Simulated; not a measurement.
# C$_{2}$H$_{5}$NSi: molecular dynamics

C$_{2}$H$_{5}$NSi, SMILES [SiH3]C1C=N1, set up with RKS r2SCAN, rpa/6-31G*.

The geometry comes from this level: PBE0-D4/def2-TZVP.

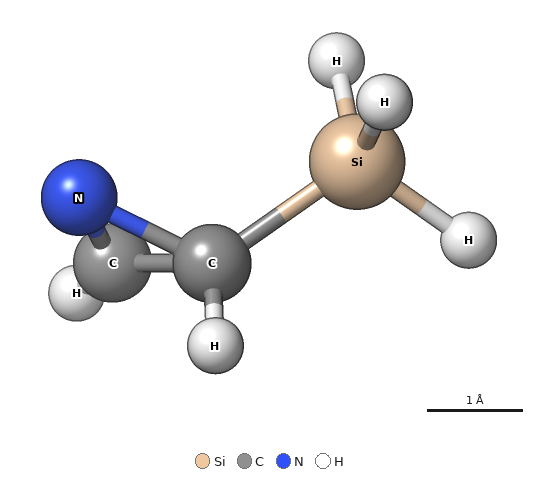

*The starting structure (ball-and-stick view, seen at a tilt).*

Bond lengths as drawn: C–C 1.45 Å, C–H 1.08 to 1.09 Å, C–N 1.24 to 1.56 Å, C–Si 1.87 Å and H–Si 1.49 Å.

Input file:
```yaml
crystal:
  periodic: [false, false, false]
  atoms:
    - {symbol: Si, position_ang: [-0.493321, 0.904974, -0.752896]}
    - {symbol: C, position_ang: [0.326393, -0.645048, -0.106496]}
    - {symbol: C, position_ang: [0.442887, -0.960599, 1.307319]}
    - {symbol: N, position_ang: [1.516090, -0.495381, 0.892457]}
    - {symbol: H, position_ang: [-1.833969, 0.573222, -1.308825]}
    - {symbol: H, position_ang: [-0.647884, 1.871308, 0.365692]}
    - {symbol: H, position_ang: [0.319871, 1.521054, -1.834381]}
    - {symbol: H, position_ang: [0.447261, -1.474664, -0.804340]}
    - {symbol: H, position_ang: [0.011172, -1.341167, 2.224469]}
basis:
  gaussian: {orbitals: "6-31G*"}
hamiltonian: {xc: {name: r2SCAN}}
correlation: {method: rpa}
md: {timestep: 0.5 fs, n_steps: 50, ensemble: nvt_langevin, temperature: 700, initial_velocities: maxwell_boltzmann, friction: 0.01, seed: 457}
```

Run on 2 threads of Arm Neoverse V2, 23 GiB of memory available, shared host.

Command:
```bash
dft run in.yaml --threads 2 --pin off --events-out ev --progress --plain --max-ram 4352MiB
```

The program's output:
```
Error: forces are implemented only for Hartree–Fock and Kohn–Sham states of molecules, for MP2, coupled cluster and FCI on these and for active spaces without a correction or with SC-NEVPT2: ask for no forces
```

What the run reported:

| quantity | value |
| --- | --- |
| outcome | refused by the program |

What went wrong:

The program refused the input: “forces are implemented only for Hartree–Fock and Kohn–Sham states of molecules, for MP2, coupled cluster and FCI on these and for active spaces without a correction or with SC-NEVPT2: ask for no forces”

Cost: the run behind this (9 atoms in its input) lasted 0.05 s of wall time on 2 threads of Arm Neoverse V2. The machine was shared, so the time is rough. The program was a development build.
